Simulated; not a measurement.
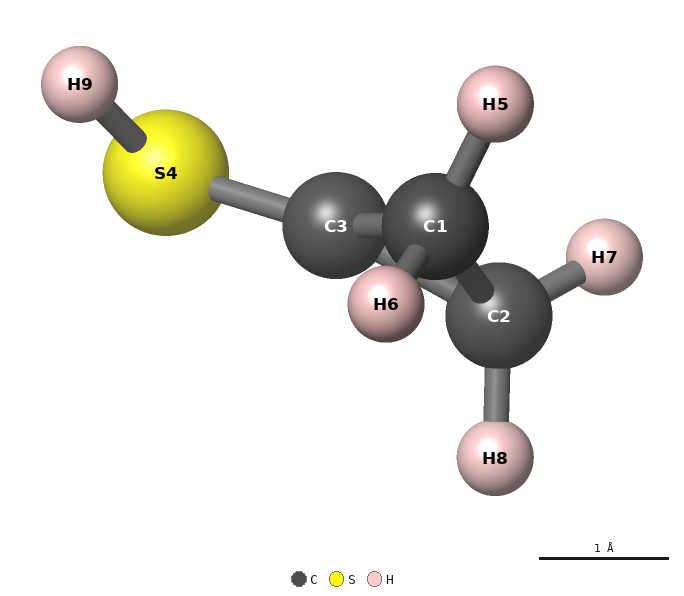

Orthographic view with a scale bar. Charge +1, singlet. The geometry was computed by an optimisation with PBE-D4/def2-SVP. No frequency run is at hand to confirm it as a minimum.

Give an XYZ file in the frame of the picture: x to the right, y up, z towards the viewer, origin at the mean of the atomic positions.

```xyz
9
C3H5S
C    0.36   0.10   0.86
C    0.86  -0.60  -0.41
C   -0.41   0.10  -0.37
S   -1.74   0.51  -1.24
H    0.83   1.05   1.18
H   -0.02  -0.51   1.71
H    1.68  -0.14  -1.00
H    0.83  -1.71  -0.48
H   -2.41   1.20  -0.25
```

Timing: the run behind this (9 atoms in its input) needed 24 s on 2 threads of Arm Neoverse V2. The host was shared, and the program was a development build.
